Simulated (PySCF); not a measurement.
# C₂H₇FOSi₂: core binding energies at several levels of theory, part 2 of 4

PySCF 2.14.0. Atoms count from 0. Earlier steps stand in the parts before.

## (5) Core-electron binding energies: PBE0, X2C

Job settings and geometry (Å):

```
{"job": {"kind": "xps", "xc": "PBE0"}, "charge": 0, "multiplicity": 1}
O      1.587891    -1.548228    -0.868309
Si     1.069033    -0.098200    -0.227561
C     -0.375124     0.568365    -1.248069
Si    -1.445287     0.420598     0.297989
F     -1.936115     1.879306     0.839858
C     -0.019017    -0.261455     1.325852
H      2.356006    -1.954834    -0.456865
H      2.219128     0.842355    -0.045410
H     -0.255327     1.588051    -1.645551
H     -0.666136    -0.095244    -2.078364
H     -2.664158    -0.429934     0.185645
H      0.269821     0.374469     2.177933
H     -0.159745    -1.290601     1.692502
```

Method: delta-SCF UKS PBE0, pcX-2 on the ionised atom, pcseg-1 elsewhere, spin-free X2C.

The log of the run:

```text
ground state, core basis on atom 0 (O), 158 functions
  cycle   1  E = -835.15930305  |g| = 9.06e-01
  cycle   2  E = -834.96324095  |g| = 1.38e+00
  cycle   3  E = -835.30988053  |g| = 1.34e-01
  cycle   4  E = -835.31334579  |g| = 4.83e-02
  cycle   5  E = -835.31390857  |g| = 5.94e-03
  cycle   6  E = -835.31391473  |g| = 2.55e-03
  cycle   7  E = -835.31391578  |g| = 7.66e-04
  cycle   8  E = -835.31391279  |g| = 1.71e-04
  E(ground) = -835.31346409 Eh
hole in O 1s of atom 0
  cycle   1  E = -814.73433573  |g| = 2.23e+00
  cycle   2  E = -814.56468611  |g| = 2.00e+00
  cycle   3  E = -815.52223510  |g| = 2.83e-01
  cycle   4  E = -815.54213167  |g| = 1.02e-01
  cycle   5  E = -815.54757346  |g| = 2.22e-02
  cycle   6  E = -815.54781372  |g| = 4.40e-03
  cycle   7  E = -815.54782233  |g| = 1.83e-03
  cycle   8  E = -815.54782423  |g| = 9.16e-04
  cycle   9  E = -815.54782484  |g| = 2.89e-04
  E(ion) = -815.54747162 Eh   <S^2> = 0.7579   hole on atom = 1.000   binding energy = 537.860 eV
ground state, core basis on atom 1 (Si), 169 functions
  cycle   1  E = -835.35722473  |g| = 2.14e-01
  cycle   2  E = -835.35683977  |g| = 7.46e-02
  cycle   3  E = -835.35662392  |g| = 7.94e-02
  cycle   4  E = -835.35777888  |g| = 8.06e-03
  cycle   5  E = -835.35778841  |g| = 8.43e-04
  cycle   6  E = -835.35778842  |g| = 1.26e-04
  E(ground) = -835.35760265 Eh
hole in Si 1s of atom 1
  cycle   1  E = -766.47978609  |g| = 4.39e+00
  cycle   2  E = -766.81579209  |g| = 1.95e+00
  cycle   3  E = -767.32885338  |g| = 6.68e-01
  cycle   4  E = -767.52806907  |g| = 2.56e-01
  cycle   5  E = -767.55150100  |g| = 1.01e-01
  cycle   6  E = -767.55578939  |g| = 1.27e-02
  cycle   7  E = -767.55584577  |g| = 6.39e-03
  cycle   8  E = -767.55586618  |g| = 4.52e-04
  cycle   9  E = -767.55586669  |g| = 1.66e-04
  E(ion) = -767.55562990 Eh   <S^2> = 0.7518   hole on atom = 1.000   binding energy = 1844.986 eV
hole in Si 2p of atom 1
  cycle   1  E = -831.09353137  |g| = 1.23e+00
  cycle   2  E = -831.06846512  |g| = 1.01e+00
  cycle   3  E = -831.39329046  |g| = 2.37e-01
  cycle   4  E = -831.41823611  |g| = 8.69e-02
  cycle   5  E = -831.42044761  |g| = 3.68e-02
  cycle   6  E = -831.42104701  |g| = 5.89e-03
  cycle   7  E = -831.42106712  |g| = 1.08e-03
  cycle   8  E = -831.42106669  |g| = 2.64e-04
  E(ion) = -831.42084133 Eh   <S^2> = 0.7521   hole on atom = 1.002   binding energy = 107.125 eV
  2p3/2 = 106.887 eV   2p1/2 = 107.504 eV
ground state, core basis on atom 2 (C), 158 functions
  cycle   1  E = -835.28434364  |g| = 5.99e-02
  cycle   2  E = -835.28432770  |g| = 2.22e-02
  cycle   3  E = -835.28433593  |g| = 2.23e-02
  cycle   4  E = -835.28444209  |g| = 2.80e-03
  cycle   5  E = -835.28444331  |g| = 3.78e-04
  E(ground) = -835.28391796 Eh
hole in C 1s of atom 2
  cycle   1  E = -824.07877166  |g| = 1.52e+00
  cycle   2  E = -823.65349460  |g| = 1.65e+00
  cycle   3  E = -824.62372920  |g| = 2.65e-01
  cycle   4  E = -824.64868293  |g| = 1.09e-01
  cycle   5  E = -824.65294959  |g| = 2.81e-02
  cycle   6  E = -824.65321904  |g| = 7.61e-03
  cycle   7  E = -824.65324830  |g| = 2.35e-03
  cycle   8  E = -824.65325284  |g| = 7.75e-04
  cycle   9  E = -824.65325343  |g| = 4.52e-04
  E(ion) = -824.65272660 Eh   <S^2> = 0.7633   hole on atom = 1.000   binding energy = 289.289 eV
ground state, core basis on atom 3 (Si), 169 functions
  cycle   1  E = -835.35849141  |g| = 2.11e-01
  cycle   2  E = -835.35859518  |g| = 3.77e-02
  cycle   3  E = -835.35863427  |g| = 2.89e-02
  cycle   4  E = -835.35880059  |g| = 5.42e-03
  cycle   5  E = -835.35880653  |g| = 6.60e-04
  cycle   6  E = -835.35880673  |g| = 1.13e-04
  E(ground) = -835.35851556 Eh
hole in Si 1s of atom 3
  cycle   1  E = -766.47058360  |g| = 4.39e+00
  cycle   2  E = -766.80839444  |g| = 1.95e+00
  cycle   3  E = -767.31400553  |g| = 6.88e-01
  cycle   4  E = -767.51580526  |g| = 2.73e-01
  cycle   5  E = -767.53938234  |g| = 9.72e-02
  cycle   6  E = -767.54322361  |g| = 1.41e-02
  cycle   7  E = -767.54329917  |g| = 6.51e-03
  cycle   8  E = -767.54332123  |g| = 4.61e-04
  cycle   9  E = -767.54332150  |g| = 1.67e-04
  E(ion) = -767.54299479 Eh   <S^2> = 0.7518   hole on atom = 1.000   binding energy = 1845.354 eV
hole in Si 2p of atom 3
  cycle   1  E = -831.08430913  |g| = 1.23e+00
  cycle   2  E = -831.06569450  |g| = 1.00e+00
  cycle   3  E = -831.37884549  |g| = 2.55e-01
  cycle   4  E = -831.40578881  |g| = 8.78e-02
  cycle   5  E = -831.40780486  |g| = 3.35e-02
  cycle   6  E = -831.40830087  |g| = 6.40e-03
  cycle   7  E = -831.40832198  |g| = 1.05e-03
  cycle   8  E = -831.40832166  |g| = 2.74e-04
  E(ion) = -831.40799560 Eh   <S^2> = 0.7519   hole on atom = 1.002   binding energy = 107.499 eV
  2p3/2 = 107.231 eV   2p1/2 = 107.851 eV
ground state, core basis on atom 4 (F), 158 functions
  cycle   1  E = -835.33417632  |g| = 1.11e-01
  cycle   2  E = -835.33406173  |g| = 4.54e-02
  cycle   3  E = -835.33406477  |g| = 4.66e-02
  cycle   4  E = -835.33436612  |g| = 2.92e-03
  cycle   5  E = -835.33436935  |g| = 2.61e-04
  E(ground) = -835.33442738 Eh
hole in F 1s of atom 4
  cycle   1  E = -809.03086163  |g| = 2.60e+00
  cycle   2  E = -809.16629332  |g| = 1.98e+00
  cycle   3  E = -809.92270817  |g| = 2.39e-01
  cycle   4  E = -809.93275300  |g| = 1.19e-01
  cycle   5  E = -809.94053565  |g| = 1.41e-02
  cycle   6  E = -809.94061857  |g| = 5.50e-03
  cycle   7  E = -809.94063042  |g| = 1.75e-03
  cycle   8  E = -809.94063230  |g| = 6.10e-04
  cycle   9  E = -809.94063176  |g| = 1.02e-04
  E(ion) = -809.94093553 Eh   <S^2> = 0.7551   hole on atom = 1.000   binding energy = 690.992 eV
```

Wall time 58 s (1 thread of Arm Neoverse V2, shared host); peak memory 0.67 GiB.

The holes in one table. −ε is the ground-state orbital energy:

| hole | stands for | environment | ΔSCF (eV; 2p as the shell's mean) | −ε (eV) | ⟨S²⟩ |
| --- | --- | --- | --- | --- | --- |
| O1s on O0 | O0 | oxygen bonded to Si, H | 537.86 | 523.2 | 0.758 |
| Si1s on Si1 | Si1 | silicon bonded to 2 C, O, H, in a 4-membered ring | 1844.99 | 1807.2 | 0.752 |
| Si2p on Si1 | Si1 | silicon bonded to 2 C, O, H, in a 4-membered ring | 107.09 | 100.0 | 0.752 |
| C1s on C2 | C2, C5 | sp3 CH2 bonded to 2 Si | 289.29 | 277.9 | 0.763 |
| Si1s on Si3 | Si3 | silicon bonded to 2 C, F, H, in a 4-membered ring | 1845.35 | 1807.5 | 0.752 |
| Si2p on Si3 | Si3 | silicon bonded to 2 C, F, H, in a 4-membered ring | 107.44 | 100.3 | 0.752 |
| F1s on F4 | F4 | fluorine bonded to Si | 690.99 | 674.0 | 0.755 |

Each hole run stands for the others of its class of like atoms.

With the spin-orbit splitting: Si1 2p3/2 106.89, 2p1/2 107.50 eV; Si3 2p3/2 107.23, 2p1/2 107.85 eV. The table gives each 2p level as the mean over the whole 2p shell (two parts 2p3/2, one part 2p1/2), which differs a little from the single hole in the log.

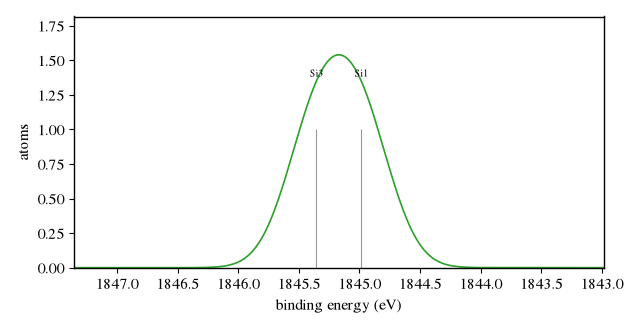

The Si1s photoelectron lines, weighted by the number of atoms. Lines are broadened to a width of 0.60 eV (Gaussian).

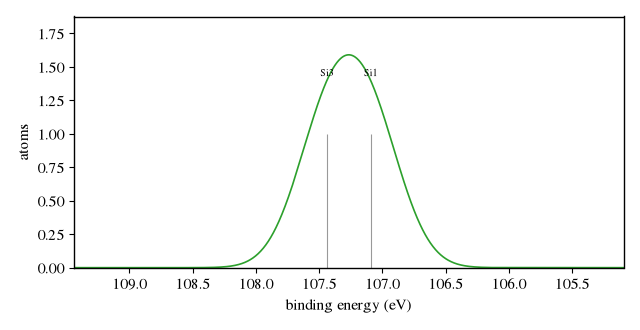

The Si2p photoelectron lines, weighted by the number of atoms. Lines are broadened to a width of 0.60 eV (Gaussian).

## (6) Core-electron binding energies: PBE, X2C

Same as in step 5 but for these lines:

```diff
@@ -1,2 +1,2 @@
-{"job": {"kind": "xps", "xc": "PBE0"}, "charge": 0, "multiplicity": 1}
+{"job": {"kind": "xps", "xc": "PBE"}, "charge": 0, "multiplicity": 1}
 O      1.587891    -1.548228    -0.868309
```

Method: delta-SCF UKS PBE, pcX-2 on the ionised atom, pcseg-1 elsewhere, spin-free X2C.

The log of the run:

```text
ground state, core basis on atom 0 (O), 158 functions
  cycle   1  E = -835.01333070  |g| = 1.10e+00
  cycle   2  E = -834.19727568  |g| = 2.26e+00
  cycle   3  E = -835.22584802  |g| = 3.23e-01
  cycle   4  E = -835.24695039  |g| = 1.22e-01
  cycle   5  E = -835.25049105  |g| = 1.87e-02
  cycle   6  E = -835.25060266  |g| = 6.12e-03
  cycle   7  E = -835.25060987  |g| = 2.37e-03
  cycle   8  E = -835.25060916  |g| = 8.24e-04
  cycle   9  E = -835.25060963  |g| = 1.64e-04
  E(ground) = -835.24999353 Eh
hole in O 1s of atom 0
  cycle   1  E = -814.67966380  |g| = 2.24e+00
  cycle   2  E = -812.06789226  |g| = 2.82e+00
  cycle   3  E = -815.15483053  |g| = 8.04e-01
  cycle   4  E = -815.40667540  |g| = 4.89e-01
  cycle   5  E = -815.48087493  |g| = 2.00e-01
  cycle   6  E = -815.49280265  |g| = 7.34e-02
  cycle   7  E = -815.49540818  |g| = 1.74e-02
  cycle   8  E = -815.49556195  |g| = 5.40e-03
  cycle   9  E = -815.49557901  |g| = 8.35e-04
  cycle  10  E = -815.49557827  |g| = 6.50e-04
  cycle  11  E = -815.49557786  |g| = 1.10e-04
  E(ion) = -815.49509020 Eh   <S^2> = 0.7564   hole on atom = 1.000   binding energy = 537.558 eV
ground state, core basis on atom 1 (Si), 169 functions
  cycle   1  E = -835.29439460  |g| = 2.72e-01
  cycle   2  E = -835.29338571  |g| = 9.86e-02
  cycle   3  E = -835.29120229  |g| = 1.42e-01
  cycle   4  E = -835.29494499  |g| = 2.13e-02
  cycle   5  E = -835.29502679  |g| = 3.05e-03
  cycle   6  E = -835.29502824  |g| = 3.78e-04
  E(ground) = -835.29480034 Eh
hole in Si 1s of atom 1
  cycle   1  E = -766.45210528  |g| = 4.42e+00
  cycle   2  E = -766.04225348  |g| = 2.52e+00
  cycle   3  E = -766.81813604  |g| = 1.11e+00
  cycle   4  E = -767.44015705  |g| = 4.81e-01
  cycle   5  E = -767.49818428  |g| = 3.00e-01
  cycle   6  E = -767.53690022  |g| = 4.62e-02
  cycle   7  E = -767.53746195  |g| = 2.93e-02
  cycle   8  E = -767.53788381  |g| = 4.19e-03
  cycle   9  E = -767.53788994  |g| = 2.56e-03
  cycle  10  E = -767.53789258  |g| = 4.30e-04
  E(ion) = -767.53759880 Eh   <S^2> = 0.7514   hole on atom = 1.000   binding energy = 1843.767 eV
hole in Si 2p of atom 1
  cycle   1  E = -831.04147285  |g| = 1.24e+00
  cycle   2  E = -830.61682521  |g| = 1.41e+00
  cycle   3  E = -831.28963030  |g| = 3.93e-01
  cycle   4  E = -831.36131275  |g| = 1.71e-01
  cycle   5  E = -831.36862151  |g| = 8.85e-02
  cycle   6  E = -831.37214529  |g| = 2.25e-02
  cycle   7  E = -831.37240323  |g| = 2.58e-03
  cycle   8  E = -831.37240796  |g| = 8.37e-04
  cycle   9  E = -831.37240859  |g| = 5.85e-04
  cycle  10  E = -831.37240833  |g| = 6.83e-05
  E(ion) = -831.37212925 Eh   <S^2> = 0.7514   hole on atom = 1.002   binding energy = 106.741 eV
  2p3/2 = 106.494 eV   2p1/2 = 107.120 eV
ground state, core basis on atom 2 (C), 158 functions
  cycle   1  E = -835.22103883  |g| = 7.54e-02
  cycle   2  E = -835.22082343  |g| = 4.02e-02
  cycle   3  E = -835.22078083  |g| = 4.51e-02
  cycle   4  E = -835.22120434  |g| = 8.61e-03
  cycle   5  E = -835.22122221  |g| = 1.19e-03
  cycle   6  E = -835.22122386  |g| = 4.84e-04
  E(ground) = -835.22055106 Eh
hole in C 1s of atom 2
  cycle   1  E = -824.02756567  |g| = 1.53e+00
  cycle   2  E = -822.97777678  |g| = 2.07e+00
  cycle   3  E = -824.54067746  |g| = 3.81e-01
  cycle   4  E = -824.57622163  |g| = 2.70e-01
  cycle   5  E = -824.60181599  |g| = 6.97e-02
  cycle   6  E = -824.60339657  |g| = 2.43e-02
  cycle   7  E = -824.60368387  |g| = 4.25e-03
  cycle   8  E = -824.60369355  |g| = 1.55e-03
  cycle   9  E = -824.60369437  |g| = 6.24e-04
  cycle  10  E = -824.60369443  |g| = 2.85e-04
  E(ion) = -824.60301786 Eh   <S^2> = 0.7609   hole on atom = 1.000   binding energy = 288.918 eV
ground state, core basis on atom 3 (Si), 169 functions
  cycle   1  E = -835.29558361  |g| = 2.70e-01
  cycle   2  E = -835.29551886  |g| = 5.93e-02
  cycle   3  E = -835.29533929  |g| = 5.70e-02
  cycle   4  E = -835.29597868  |g| = 1.46e-02
  cycle   5  E = -835.29602604  |g| = 2.71e-03
  cycle   6  E = -835.29602668  |g| = 5.55e-04
  cycle   7  E = -835.29602810  |g| = 1.84e-04
  E(ground) = -835.29566462 Eh
hole in Si 1s of atom 3
  cycle   1  E = -766.44368600  |g| = 4.42e+00
  cycle   2  E = -763.85546246  |g| = 3.02e+00
  cycle   3  E = -754.64783978  |g| = 3.79e+00
  cycle   4  E = -766.84459843  |g| = 1.28e+00
  cycle   5  E = -767.29599733  |g| = 8.28e-01
  cycle   6  E = -767.51569531  |g| = 1.33e-01
  cycle   7  E = -767.51944640  |g| = 1.19e-01
  cycle   8  E = -767.52586303  |g| = 2.67e-02
  cycle   9  E = -767.52624280  |g| = 7.45e-03
  cycle  10  E = -767.52627026  |g| = 1.70e-03
  cycle  11  E = -767.52627114  |g| = 8.59e-04
  cycle  12  E = -767.52627048  |g| = 1.37e-04
  E(ion) = -767.52586805 Eh   <S^2> = 0.7514   hole on atom = 1.000   binding energy = 1844.110 eV
hole in Si 2p of atom 3
  cycle   1  E = -831.03279324  |g| = 1.24e+00
  cycle   2  E = -828.68242208  |g| = 2.07e+00
  cycle   3  E = -830.90662712  |g| = 9.83e-01
  cycle   4  E = -831.33409526  |g| = 1.92e-01
  cycle   5  E = -831.34577320  |g| = 1.83e-01
  cycle   6  E = -831.35929143  |g| = 5.02e-02
  cycle   7  E = -831.36017293  |g| = 1.95e-02
  cycle   8  E = -831.36031304  |g| = 5.70e-03
  cycle   9  E = -831.36032881  |g| = 1.54e-03
  cycle  10  E = -831.36032976  |g| = 4.08e-04
  E(ion) = -831.35992469 Eh   <S^2> = 0.7513   hole on atom = 1.002   binding energy = 107.097 eV
  2p3/2 = 106.815 eV   2p1/2 = 107.445 eV
ground state, core basis on atom 4 (F), 158 functions
  cycle   1  E = -835.27035380  |g| = 1.39e-01
  cycle   2  E = -835.26972794  |g| = 7.64e-02
  cycle   3  E = -835.26939314  |g| = 9.25e-02
  cycle   4  E = -835.27065616  |g| = 8.72e-03
  cycle   5  E = -835.27067810  |g| = 7.41e-04
  cycle   6  E = -835.27067988  |g| = 3.25e-04
  E(ground) = -835.27074265 Eh
hole in F 1s of atom 4
  cycle   1  E = -808.97162607  |g| = 2.62e+00
  cycle   2  E = -808.36684293  |g| = 2.47e+00
  cycle   3  E = -809.70828390  |g| = 6.02e-01
  cycle   4  E = -809.75388361  |g| = 5.45e-01
  cycle   5  E = -809.87927508  |g| = 1.26e-01
  cycle   6  E = -809.88510931  |g| = 4.65e-02
  cycle   7  E = -809.88617787  |g| = 1.51e-02
  cycle   8  E = -809.88630571  |g| = 2.33e-03
  cycle   9  E = -809.88630756  |g| = 6.08e-04
  cycle  10  E = -809.88630893  |g| = 2.63e-04
  E(ion) = -809.88668546 Eh   <S^2> = 0.7541   hole on atom = 1.000   binding energy = 690.735 eV
```

Run time: 29 s. Hardware: 1 thread of Arm Neoverse V2, shared host; peak memory 0.64 GiB.

Binding energies by hole, beside the orbital energy of the ground state; the difference holds orbital relaxation and, for a density functional, its self-interaction error:

| hole | stands for | environment | ΔSCF (eV; 2p as the shell's mean) | −ε (eV) | ⟨S²⟩ |
| --- | --- | --- | --- | --- | --- |
| O1s on O0 | O0 | oxygen bonded to Si, H | 537.56 | 510.8 | 0.756 |
| Si1s on Si1 | Si1 | silicon bonded to 2 C, O, H, in a 4-membered ring | 1843.77 | 1784.0 | 0.751 |
| Si2p on Si1 | Si1 | silicon bonded to 2 C, O, H, in a 4-membered ring | 106.70 | 94.5 | 0.751 |
| C1s on C2 | C2, C5 | sp3 CH2 bonded to 2 Si | 288.92 | 268.7 | 0.761 |
| Si1s on Si3 | Si3 | silicon bonded to 2 C, F, H, in a 4-membered ring | 1844.11 | 1784.3 | 0.751 |
| Si2p on Si3 | Si3 | silicon bonded to 2 C, F, H, in a 4-membered ring | 107.03 | 94.7 | 0.751 |
| F1s on F4 | F4 | fluorine bonded to Si | 690.74 | 660.0 | 0.754 |

Each hole run stands for the others of its class of like atoms.

With the spin-orbit splitting: Si1 2p3/2 106.49, 2p1/2 107.12 eV; Si3 2p3/2 106.82, 2p1/2 107.44 eV. The table gives each 2p level as the mean over the whole 2p shell (two parts 2p3/2, one part 2p1/2), which differs a little from the single hole in the log.

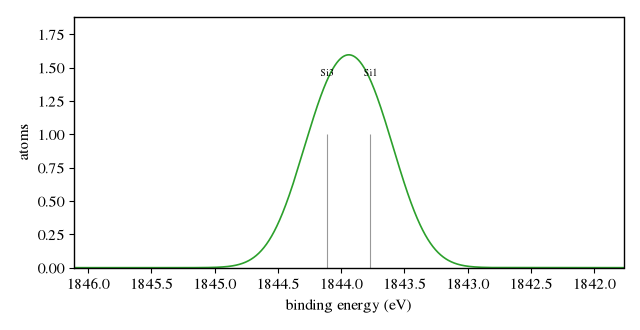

The Si1s photoelectron lines, weighted by the number of atoms. Lines are broadened to a width of 0.60 eV (Gaussian).

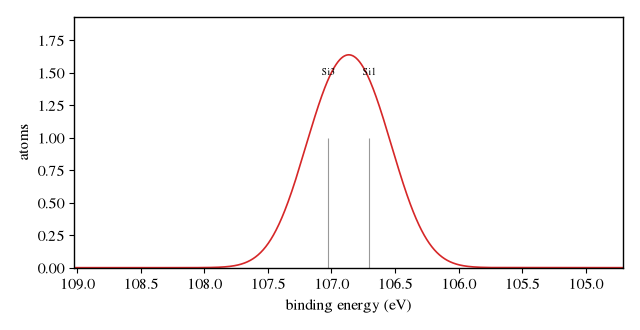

The Si2p photoelectron lines, weighted by the number of atoms. Lines are broadened to a width of 0.60 eV (Gaussian).

[end of part 2 of 4]
